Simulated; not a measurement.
# Spectral function of the MXene Zr₃C₂O₂

The MXene sheet Zr₃C₂O₂, relaxed in the plane (a = 3.264 Å in the plane). On the left, the states along lines of the zone; on the right, cuts at fixed wave vector, each scaled to its own maximum. Taken from an LDA calculation by the program (a plane-wave cutoff of 420 eV and 12 × 12 × 1 k-points). Zero is the Fermi level.

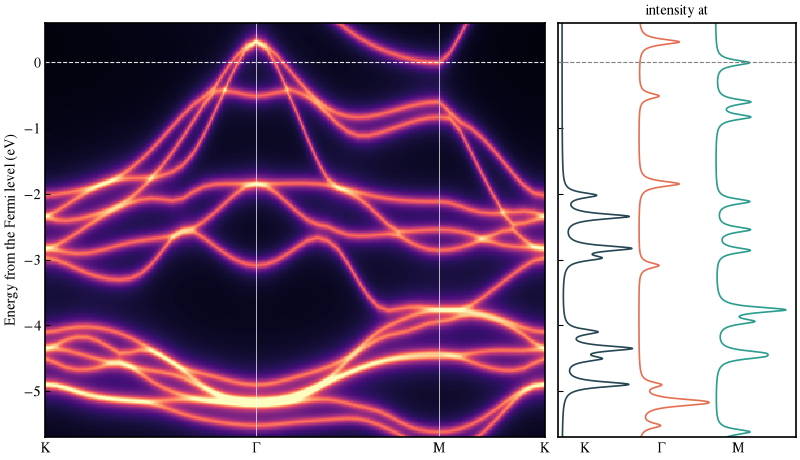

Bands cross the Fermi level on this path, so the sheet is a metal in this calculation. The curve at Γ has its uppermost filled peaks at −0.51 and −1.85 eV.

For this picture levels are drawn 100 meV wide (full width at half height), and joined by number between the computed points, so a crossing can look like a narrow gap; bright means much weight. No photoemission matrix elements are included. Photoemission itself sees only the part below zero. The run leaves spins out, which could split the bands at the Fermi level. Spin–orbit coupling is left out.

Cost of the run (SCF, states at listed k-points, fields at the nuclei and DOS, LDA, Zr3C2O2, 7 atoms, k-mesh 12×12×1, cutoff 420 eV): 4.1 s of wall time on 8 threads of Arm Neoverse V2, shared host.
